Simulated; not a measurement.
# Single-point calculation of KAgBr₃ (charge +1)

- system: KAgBr₃ (P4/mbm, 10 atoms in the cell, total charge +1)
- method: DFT, PBE, plane waves, PAW, no spin polarisation

The structure was made by a generator, so it may or may not be a known phase.

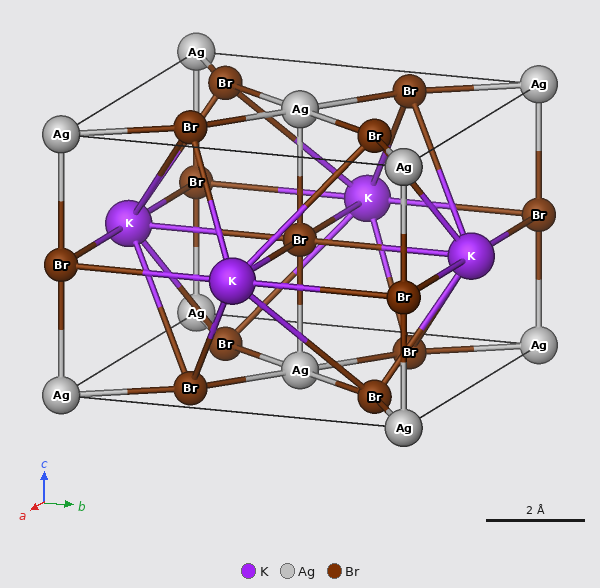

Fig. 1: The structure (ball-and-stick view of the cell of the calculation, seen slightly off an axis). An atom can appear more than once, as a periodic image.

## The input
```yaml
crystal:
  lattice:
    - [7.5218807128, 0.0, 0.0]
    - [0.0, 7.5218807128, 0.0]
    - [0.0, 0.0, 5.4925727452]
  atoms:
    - { symbol: K, position: [0.0, 0.5, 0.5] }
    - { symbol: K, position: [0.5, 0.0, 0.5] }
    - { symbol: Ag, position: [0.5, 0.5, 0.0] }
    - { symbol: Ag, position: [0.0, 0.0, 0.0] }
    - { symbol: Br, position: [0.797572076, 0.297572076, 0.0] }
    - { symbol: Br, position: [0.702427924, 0.797572076, 0.0] }
    - { symbol: Br, position: [0.5, 0.5, 0.5] }
    - { symbol: Br, position: [0.202427924, 0.702427924, 0.0] }
    - { symbol: Br, position: [0.297572076, 0.202427924, 0.0] }
    - { symbol: Br, position: [0.0, 0.0, 0.5] }
basis:
  ecutwfc: 420
kpoints:
  mp_grid: { grid: [3, 3, 4] }
hamiltonian:
  xc: pbe
scf:
  occupations: { method: gaussian, width: 0.1 }
output:
  forces: true
  eigenvalues: true
  stress: true
accuracy: low
total_charge: 1
```

Command:
```bash
dft run input.yaml --threads 1 --pin off --max-ram 2560MiB --backend cpu --events-out ev --progress --plain --runs-dir out
```

## Output
```
Engine: dft, aarch64-unknown-linux-gnu
Pseudopotentials: kind: paw
Pseudopotential: K, paw, valence charge 9, recommended cutoff 420 eV (normal), K.paw
Pseudopotential: Ag, paw, valence charge 19, recommended cutoff 420 eV (normal), Ag.paw
Pseudopotential: Br, paw, valence charge 7, recommended cutoff 420 eV (normal), Br.paw
Functional definition: PBE
  parameter kappa = 0.804
  parameter beta = 0.06672455060314922
  exchange = pbe_x(kappa = kappa, mu = beta*pi^2/3)
  correlation = pbe_c(beta = beta)
Crystal: 10 atoms, lattice volume = 310.763 Å³
Basis set: ecut = 420 eV, 6107 PW (Γ), exchange–correlation on 108×108×80 points (8 copies of the dense FFT grid, shifted against one another)
Bands: 59, of which v1, the nominal top of the filled ones, is band 49 counted from 1 (48 counted from 0)
Symmetry: 16 space group operations
Space group: P4/mbm (ITA 127), of the structure as read, at distance tolerance 6.8e-5 Å
k-points: 9 of 36
Non-local potential: K, projectors of the file, l = 0: 3, l = 1: 2, l = 2: 2
Non-local potential: Ag, projectors of the file, l = 0: 3, l = 1: 2, l = 2: 2, l = 3: 1
Non-local potential: Br, projectors of the file, l = 0: 2, l = 1: 2, l = 2: 2
PAW form: soft (Blöchl's): semilocal exchange-correlation on the pseudo side does not see the compensation charge
PAW one-centre angular grid: K, 110 points (default); XC on 64 Gauss nodes
PAW one-centre angular grid: Ag, 590 points (default); XC on 64 Gauss nodes
PAW one-centre angular grid: Br, 110 points (default); XC on 64 Gauss nodes
Initial density: superposition of atomic densities (neutral atoms scaled as one to the charged cell's electrons: chi_scale 0, normalization atom), corrected by the library's trained network
Initial wavefunctions: pseudopotential atomic-orbital guess
Functional: x = pbe(κ = 0.804, μ = 0.2195149727645171), c = pbe(β = 0.06672455060314922)
SCF iter   1: F=—  HF=-34968.811083 eV  |F-HF|=—  |Δ(HF+E_count)|=         —  Δρ=3.39e-2  dr2=4.68e0  ethr=1.77e-3  ⟨swp⟩=8.8  Hψ=2335  notcnv=0  defer=17
preconditioner: auto → LDOS  [metal: Δε(μ)=0.034 eV  Ē_g=11.580 eV  σ=0.100 eV  W_gap=0.19  n_scr=62 (ndim 8)  ℏωp=18.5 eV  f_vac=0.075  D(μ)=13.77/eV (n_scr^D=112)  β→1.0]
SCF iter   2: F=—  HF=-34967.872648 eV  |F-HF|=—  |Δ(HF+E_count)|=   9.38e-1  Δρ=1.29e-2  dr2=8.51e-1  ethr=1.77e-3  ⟨swp⟩=3.0  Hψ=1157  notcnv=0  defer=28
SCF iter   3: F=—  HF=-34967.766313 eV  |F-HF|=—  |Δ(HF+E_count)|=   1.06e-1  Δρ=1.07e-2  dr2=3.60e-1  ethr=8.78e-4  ⟨swp⟩=2.8  Hψ=1056  notcnv=0  defer=30
SCF iter   4: F=—  HF=-34967.694776 eV  |F-HF|=—  |Δ(HF+E_count)|=   7.15e-2  Δρ=1.12e-3  dr2=2.98e-3  ethr=3.72e-4  ⟨swp⟩=3.0  Hψ=856  notcnv=0  defer=30
SCF iter   5: F=—  HF=-34967.694830 eV  |F-HF|=—  |Δ(HF+E_count)|=   5.42e-5  Δρ=2.70e-4  dr2=1.39e-4  ethr=3.07e-6  ⟨swp⟩=2.0  Hψ=1031  notcnv=0  defer=12
automatic band count: iteration 5 solves 57 bands in place of 59: the levels show a gap, and the empty bands left out lie too high to hold charge; the band table lists the bands solved (type scf.n_extra_bands for more)
SCF iter   6: F=—  HF=-34967.694880 eV  |F-HF|=—  |Δ(HF+E_count)|=   5.02e-5  Δρ=7.17e-5  dr2=1.57e-5  ethr=1.43e-7  ⟨swp⟩=2.0  Hψ=880  notcnv=0  defer=12
SCF iter   7: F=—  HF=-34967.694241 eV  |F-HF|=—  |Δ(HF+E_count)|=   6.39e-4  Δρ=2.14e-5  dr2=1.19e-6  ethr=1.62e-8  ⟨swp⟩=2.0  Hψ=823  notcnv=0  defer=12
SCF iter   8: F=—  HF=-34967.694241 eV  |F-HF|=—  |Δ(HF+E_count)|=   6.70e-7  Δρ=6.00e-6  dr2=2.26e-7  ethr=1.03e-10  ⟨swp⟩=13.7  Hψ=2602  notcnv=0
SCF iter   9: F=-34967.694241 eV  HF=-34967.694241 eV  |F-HF|=3.29e-8  |Δ(HF+E_count)|=   3.22e-8  Δρ=2.66e-6  dr2=3.94e-8  ethr=1.03e-10  ⟨swp⟩=4.1  Hψ=1762  notcnv=0
SCF 1 converged in 9 iterations: F = -34967.694241 eV  dr2 = 3.94e-8
  greatest PAW one-centre occupation: 1.000 electrons in one spin orbital (limit 2), on the Ag atom at site 3 (counted from 0), in its partial waves of l = 0
SCF converged after 9 iterations
Free energy (F): -34967.694241 eV
Harris-Foulkes:  -34967.694241 eV  (|F-HF|=3.29e-8)
Internal energy: -34967.665999 eV  (E = F + TS)
E sigma→0 (E₀):  -34967.680120 eV
Entropy (-TS):   -0.028243 eV (-2.824 meV/atom)
Fermi energy:    3.062461 eV
--- Per-component energies (eV) ---
  E_band       = -1250.620523
  E_kinetic    = 2339.854073
  E_local      = -10826.602251  (includes V_loc(G=0)·N_el)
  E_nonlocal   = 605.673903
  E_hartree    = 4489.698187
  E_xc         = -2211.029591
  E_vxc        = -1400.282670  (∫ρ·V_xc dr)
  E_paw        = -22846.955450  (= ΣΔE_a)
  E_vpaw       = -948.655683  (= ΣTr[D̂ρ^β])
  E_aug_tail   = 0.000612  (compensation charges beyond the density's cutoff)
  E_ewald      = -6518.305480
  E_smearing   = -0.028243  (= −TS)
  E_closure    = -0.000000  (closes the sum)
  E_deformation_potential = 10.361869  (in the stress; not in F)
  Σ components = -34967.694241   (vs F -34967.694241, Δ=0.00e0)
--- Forces (eV/Å), atoms counted from 1 ---
  atom   1  K      0.00000000    -0.00000000     0.00000000
  atom   2  K      0.00000000     0.00000000     0.00000000
  atom   3  Ag     0.00000000    -0.00000000     0.00000000
  atom   4  Ag     0.00000000     0.00000000     0.00000000
  atom   5  Br    -0.06058203    -0.06058203     0.00000000
  atom   6  Br     0.06058203    -0.06058203     0.00000000
  atom   7  Br     0.00000000     0.00000000     0.00000000
  atom   8  Br     0.06058203     0.06058203     0.00000000
  atom   9  Br    -0.06058203     0.06058203     0.00000000
  atom  10  Br    -0.00000000    -0.00000000     0.00000000
  max |Σ_I F_I| component: 2.08e-17 eV/Å
--- Stress (GPa, compression-positive) ---
       -0.636997       0.000000       0.000000
        0.000000      -0.636997       0.000000
        0.000000       0.000000      -0.052893
  P = ⅓ Tr σ = -0.4423 GPa (-4.423 kbar)
--- Band table (eV; the first three rows and the last of 9) ---
  k-point 0: bands = ["-88.0485", "-88.0485", "-51.5365", "-51.5365", "-51.5365", "-51.5365", "-51.4826", "-51.4826", "-24.9879", "-24.9874", "-10.7392", "-10.3567", "-10.3567", "-10.2625", "-10.2146", "-10.0990", "-8.4809", "-8.4809", "-8.4746", "-8.4706", "-8.4474", "-8.4474", "-1.5470", "-1.5421", "-0.7529", "-0.3937", "-0.3937", "-0.2392", "-0.2040", "-0.2040", "-0.1309", "-0.0833", "0.2662", "0.2662", "0.3423", "0.7479", "0.9058", "1.6381", "1.9402", "1.9402", "2.2061", "2.2259", "2.2259", "2.3747", "2.3747", "2.4698", "2.4903", "2.5603", "2.5603", "3.9304", "5.7027", "8.0741", "9.7503", "9.8492", "10.2055", "10.3562", "10.3562"]
  k-point 1: bands = ["-88.0485", "-88.0485", "-51.5365", "-51.5365", "-51.5365", "-51.5365", "-51.4826", "-51.4826", "-24.9878", "-24.9873", "-10.7002", "-10.3472", "-10.3472", "-10.2694", "-10.1758", "-10.1239", "-8.4814", "-8.4814", "-8.4632", "-8.4594", "-8.4594", "-8.4556", "-1.5458", "-1.5420", "-0.9311", "-0.7786", "-0.7374", "-0.5006", "-0.5006", "-0.2879", "-0.2879", "-0.2385", "-0.1302", "0.3632", "0.3632", "1.0100", "1.6814", "1.8151", "1.8151", "1.9784", "2.1079", "2.3572", "2.3572", "2.4989", "2.4989", "2.6583", "2.6583", "2.8281", "2.8541", "3.9356", "6.6913", "8.6845", "9.5300", "9.6699", "9.7724", "9.7724", "10.3614"]
  k-point 2: bands = ["-88.0485", "-88.0485", "-51.5365", "-51.5365", "-51.5365", "-51.5365", "-51.4826", "-51.4826", "-24.9877", "-24.9872", "-10.6588", "-10.3375", "-10.3375", "-10.2763", "-10.1500", "-10.1360", "-8.4841", "-8.4841", "-8.4693", "-8.4693", "-8.4558", "-8.4375", "-1.5574", "-1.5446", "-1.3749", "-1.3644", "-0.7220", "-0.5957", "-0.5957", "-0.3522", "-0.3522", "-0.2378", "-0.1295", "0.4402", "0.4402", "1.4188", "1.5516", "1.7300", "1.7673", "1.7673", "2.0110", "2.3995", "2.3995", "2.4323", "2.4323", "2.9643", "2.9643", "2.9851", "3.9408", "3.9834", "8.1936", "9.0238", "9.1879", "9.2863", "9.2863", "9.6996", "10.3701"]
  k-point 8: bands = ["-88.0485", "-88.0485", "-51.5365", "-51.5365", "-51.5365", "-51.5365", "-51.4826", "-51.4826", "-24.9875", "-24.9874", "-10.5241", "-10.4060", "-10.3779", "-10.3205", "-10.1542", "-10.1507", "-8.4747", "-8.4733", "-8.4625", "-8.4612", "-8.4465", "-8.4421", "-1.5642", "-1.3725", "-1.3696", "-1.3274", "-0.6221", "-0.5684", "-0.5085", "-0.5033", "-0.4197", "-0.3602", "-0.3526", "0.6036", "0.6800", "1.5844", "1.6619", "1.6850", "1.7841", "1.8155", "1.8733", "1.9106", "2.3803", "2.5275", "2.5750", "2.6870", "2.7966", "2.9287", "3.6092", "3.9583", "8.8966", "9.7800", "9.8041", "9.8198", "9.8741", "10.2336", "10.5183"]
```

## Summary

- outcome: converged
- space group (tolerance 0.01 Å): P4/mbm (127)
- electrons treated: 97
- free energy: −34967.6942 eV
- Fermi energy: 3.062 eV
- gap on the k-point mesh: none (metallic)
- pressure: −0.44 GPa
- largest force (length of the vector): 0.086 eV/Å
- hardware: 1 thread of Arm Neoverse N1, 54 GiB of memory available, shared host
- wall time: 25 s
- peak memory: 0.55 GiB

Settings chosen away from the usual ones: kpoints.mp_grid.grid set to [3, 3, 4] (from [6, 6, 8]); accuracy set to low; total_charge set to 1. These settings are looser than, or depart from, a standard set-up, so the numbers are not reference values for this system. The input asks for low accuracy. The cell is charged and computed with a neutralising background, so its energy and pressure depend on the cell and aren't those of a real crystal. The cell holds an odd number of electrons but the run has no spin polarisation, so a band is left half filled.
